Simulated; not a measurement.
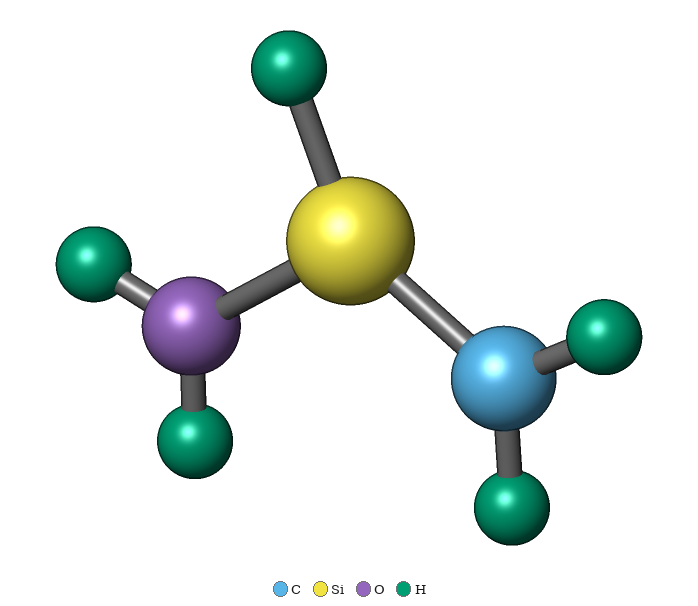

Simulated data, not a measurement (program: the program).

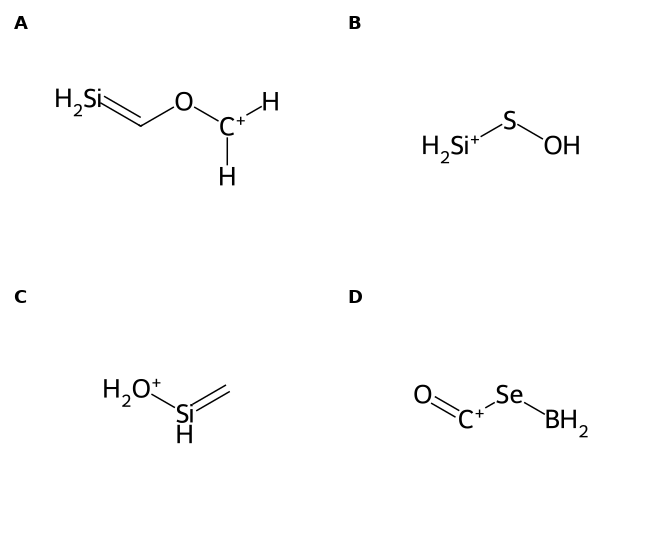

Question: The first picture shows one of the molecules drawn in the second. Which?

Answer: C, `C=[SiH][OH2+]`.

Run times: 4 timed runs behind this (inputs of 6 to 9 atoms) took 6.5 to 28 s of wall time each, on 2 threads of AMD EPYC 9R45 or Intel Xeon. The hosts were shared with other jobs. The program was a development build.
